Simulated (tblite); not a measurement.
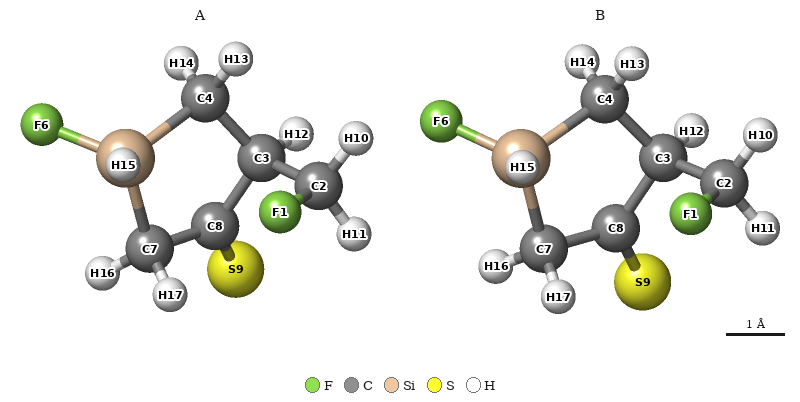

Two geometries of C5H8F2SSi, drawn at one scale. One is the start of a relaxation, the other its converged end. Style: ball-and-stick. Shown at a tilt.

The calculation used GFN2-xTB geometry optimisation, gas phase in tblite. 

Which one is relaxed?

Structure A is the relaxed one. The energy falls by 0.250 eV in 60 geometry steps. The largest move after the best rigid fit is that of the S atom, 0.29 Å. By element the largest moves are S 0.29 Å, H 0.21 Å, F 0.20 Å, C 0.12 Å, Si 0.09 Å. Among the contacts that change: C–S 1.680 → 1.622 Å, H–Si 1.493 → 1.446 Å, C–C 1.529 → 1.488 Å, C–Si 1.869 → 1.904 Å. Bond angles that change, for instance: F–Si–H 112.4° → 106.0°, C–Si–H 114.0° → 119.2°, Si–C–H 112.1° → 116.1°.

Time and hardware: the GFN2-xTB geometry optimisation behind this (17 atoms in its input) needed 0.86 s of wall time on one thread of Arm Neoverse N1, with a peak memory of 0.18 GiB. The host was shared, so the time is rough.
